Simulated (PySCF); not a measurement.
Input

```
{"job": {"kind": "nmr", "xc": "PBE0", "basis": "pcSseg-1"}, "charge": 0, "multiplicity": 1}
C      2.953449    -0.731769     0.454716
C      2.170808     0.164080     0.287792
C      1.254679     1.219567     0.092524
C     -0.039196     0.998320    -0.071246
C     -1.405551     1.422857    -0.286371
C     -1.183234     0.117211    -0.172184
C     -1.663137    -1.263261    -0.150111
H      3.640063    -1.510833     0.600029
H      1.658263     2.223668     0.082910
H     -2.083596     2.228947    -0.430338
H     -1.164980    -1.833830    -0.934736
H     -1.400455    -1.723792     0.802891
H     -2.741501    -1.310677    -0.293604
```

Command:

```sh
OMP_NUM_THREADS=1 python probes_run.py task.json out
```

Geometry: GFN2-xTB.

These are results of PBE0/pcSseg-1, SCF density, gas phase, non-relativistic (PySCF 2.14.0), not measurements.

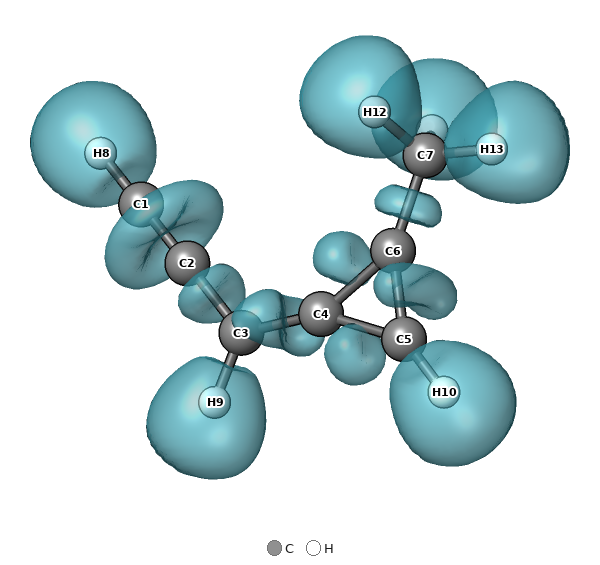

C$_{7}$H$_{6}$ (SMILES C#C/C=C1C=C/1C). Isosurface of the electron localisation function at 0.8 (cyan), seen at a tilt. Core shells and regions of very low density are left out.

### What do the ELF domains correspond to?

The ELF exceeds this value in seven regions between bonded C–C atoms (shared pairs) and six regions around hydrogen nuclei.

Values along some short contacts:
C–C (1.20 Å): the ELF peaks at about 0.85 between the atoms: a multiple bond. C–H (1.05 Å): the ELF climbs to about 1 towards the hydrogen, as it does in any bond to H (an ordinary covalent bond to hydrogen).

The PBE0/pcSseg-1 NMR shielding run behind this (13 atoms in its input) took 59 s on one thread (processor not recorded).
